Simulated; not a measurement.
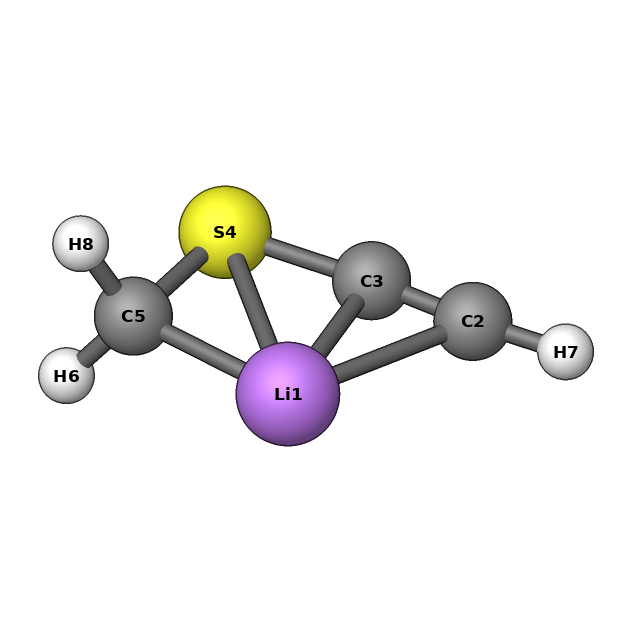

The questions are on Mulliken charges. The geometry was computed by an optimisation with PBE0-D4/def2-TZVP. No frequency run is at hand to confirm it as a minimum. Level of theory: RKS PBE0-D4/def2-TZVP.

List the Mulliken charges.

| atom | value (e) |
| --- | --- |
| Li1 | 0.79 |
| C2 | −0.33 |
| C3 | −0.08 |
| S4 | 0.02 |
| C5 | −0.85 |
| H6 | 0.14 |
| H7 | 0.18 |
| H8 | 0.14 |

Mulliken values depend strongly on the basis set and can even reverse the polarity of a bond.

The PBE0-D4/def2-TZVP run behind this (8 atoms in its input) took 35 s on 2 threads of Intel Xeon Platinum 8259CL. The host was shared, and the program was a development build.
